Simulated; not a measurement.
BHSF: several calculations on one system

### Relaxation

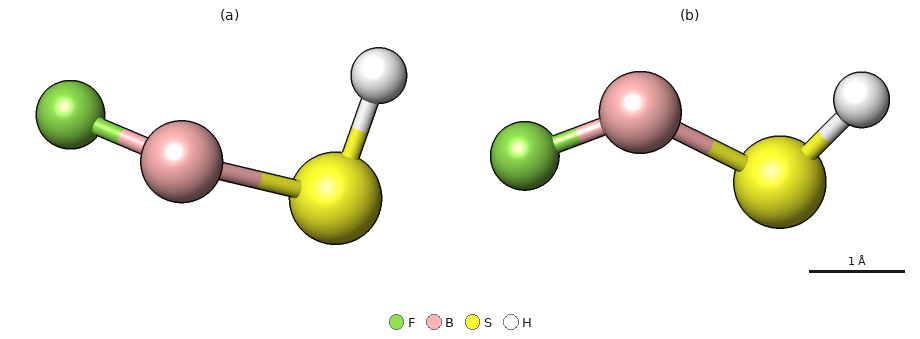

The structure of BHSF (multiplicity 2) before (left) and after (right) a relaxation, at one scale.

A ball-and-stick model, seen face on.

The run was meant to prepare an end point of a later path (hydrogen shift) calculation, from a guessed geometry; whether the relaxed structure still is that end point isn't judged here.

These are results of UKS PBE/def2-SVP, not measurements. (collinear spin; force threshold 0.02 eV/Å; at most 50 steps)

Describe what moved and what it gained.

Answer. The atom that moves furthest after the best rigid fit is the B atom (0.59 Å). Largest moves by element: B 0.59 Å, F 0.47 Å, H 0.40 Å, S 0.25 Å. Among the contacts that change: B–F 1.443 → 1.319 Å, B–S 1.911 → 1.806 Å, H–S 1.407 → 1.361 Å. Among the angles between lasting bonds that change: B–S–H 88.8° → 94.1°. Among other motions, groups turn about B–S by about 85°. Over 7 geometry steps the energy falls by 19.1 kcal/mol. Largest force component: 3.7 eV/Å at the start, 0.0055 eV/Å at the end.

### Relaxation

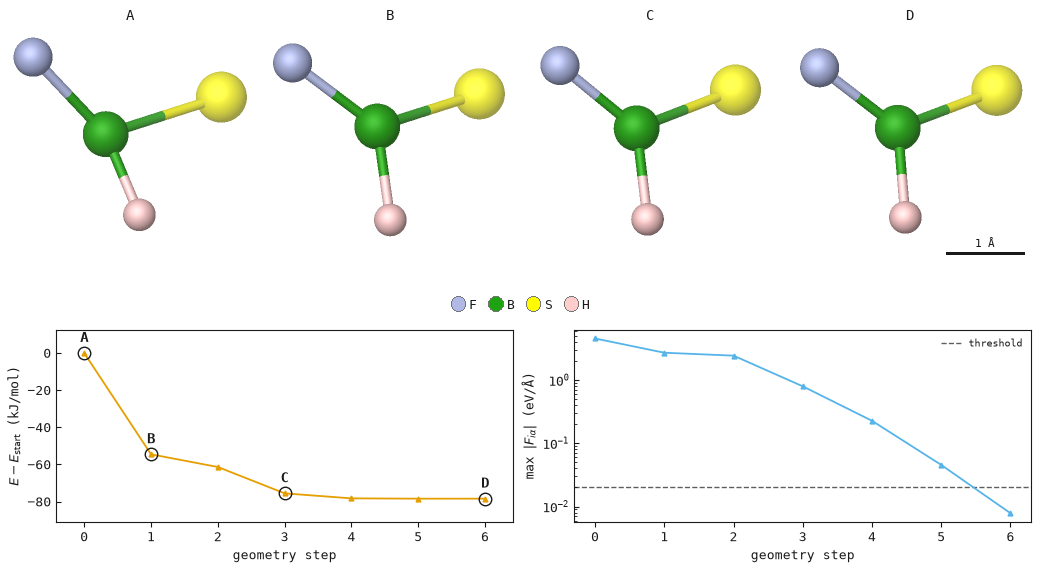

Frames of a relaxation of BHSF (multiplicity 2), marked on the history of the run. The picture is a ball-and-stick view, seen from a free direction.

The run was meant to prepare an end point of a later path (hydrogen shift) calculation, from a guessed geometry; whether the relaxed structure still is that end point isn't judged here.

The calculation used UKS PBE/def2-SVP. (collinear spin; force threshold 0.02 eV/Å; at most 50 steps)

What happens along the run?

Answer. Over 6 geometry steps the energy falls by 78.4 kJ/mol. The largest force component goes from 4.5 to 0.0078 eV/Å. The largest move after the best rigid fit is that of the H atom, 0.20 Å. By element the largest moves are H 0.20 Å, B 0.18 Å, F 0.17 Å, S 0.11 Å. Among the contacts that change: B–S 1.911 → 1.774 Å, B–F 1.443 → 1.333 Å, B–H 1.170 → 1.227 Å. Bond angles that change, for instance: F–B–H 139.1° → 119.9°, S–B–H 95.3° → 114.4°, F–B–S 121.6° → 125.7°. The run took 11 s on 1 thread of Arm Neoverse V2 (shared host), peak memory 0.13 GiB. From step 0 to 1: the B atom moves most (0.20 Å), energy −54.5 kJ/mol. From step 1 to 3: the F atom moves most (0.10 Å), energy −21.0 kJ/mol. From step 3 to 6: F and H atoms move most (0.04 Å), energy −2.86 kJ/mol.

```
step  E − E(0), kJ/mol  largest force component, eV/Å
   0              0.00                         4.5470
   1            -54.52                         2.7068
   2            -61.35                         2.4335
   3            -75.54                         0.7964
   4            -78.24                         0.2269
   5            -78.40                         0.0455
   6            -78.40                         0.0078
```

### Path

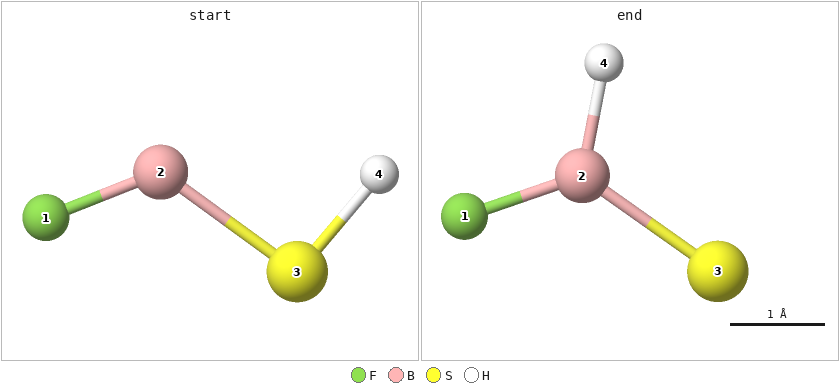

The two relaxed end points of a path for BHSF (multiplicity 2). The picture is a ball-and-stick view, seen at a tilt.

All numbers below come from UKS PBE/def2-SVP.

Set-up: 9 movable images; climbing image; force threshold 0.05 eV/Å; iteration limit 60.

Start:
```xyz
4

F     0.7920   -0.5043    1.6259
B     0.5056    0.1768    0.5327
S    -0.7016   -0.4035   -0.6794
H    -0.5406    0.6707   -1.4995
```

End:
```xyz
4

F     0.7958   -0.0394    1.1738
B     0.0972    0.0612    0.0427
S    -1.0890   -1.1171   -0.5489
H     0.2515    1.0349   -0.6880
```

What barrier does the band find between them, and by what path?

Answer. Forward barrier 16.0 kcal/mol, backward barrier 31.2 kcal/mol, with image 5 at the top; the reaction energy is −15.1 kcal/mol. A hydrogen atom shifts from one atom to another. Breaking: S3–H4 (1.36 → 1.51 at the top → 2.54 Å). Forming: B2–H4 (2.34 → 1.52 at the top → 1.23 Å). The band is converged. At the top, the vibrational analysis gives one imaginary mode (1197i cm⁻¹), as a transition state must have.

Energies of the converged images:

```csv
image,path (Å),E (kcal/mol)
0,0.00,0.0
1,0.16,1.1
2,0.33,4.2
3,0.49,8.7
4,0.66,13.6
5,0.82,16.0
6,1.03,11.2
7,1.23,0.5
8,1.43,-8.6
9,1.64,-13.6
10,1.84,-15.1
```

The geometry at the top of the path:

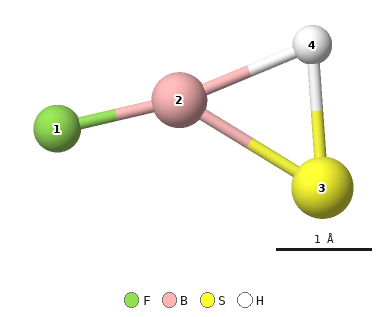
